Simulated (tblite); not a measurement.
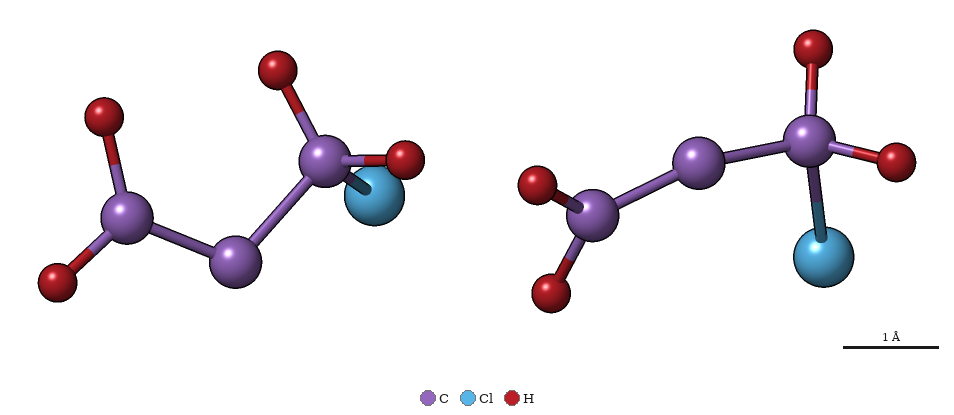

Two geometries of C$_{3}$H$_{4}$Cl (multiplicity 2), drawn at one scale. One is the start of a relaxation, the other its converged end. A ball-and-stick model, seen at a tilt.

Computed with GFN2-xTB geometry optimisation, gas phase in tblite. 

> Which of the two is the end point?

The right one is the relaxed one. After 69 geometry steps the energy has fallen by 69.7 kJ/mol. The atom that moves furthest after the best rigid fit is an H atom (1.22 Å). Largest moves by element: H 1.22 Å, C 1.08 Å, Cl 0.73 Å. Among the contacts that change: C–Cl 1.800 → 1.959 Å, C–C 1.495 → 1.386 Å, C–C 1.332 → 1.286 Å, C–H 1.064 → 1.088 Å. Among the angles between lasting bonds that change: C–C–C 114.4° → 158.3°, Cl–C–H 112.4° → 101.2°, C–C–H 106.9° → 114.5°. Among other motions, groups turn about C–C by about 180°, C–C by about 130°.

Cost: the GFN2-xTB geometry optimisation behind this (8 atoms in its input) took 0.18 s (wall time) on one thread of Arm Neoverse V2, with a peak memory of 0.16 GiB. The host was shared with other jobs, which can slow a run.
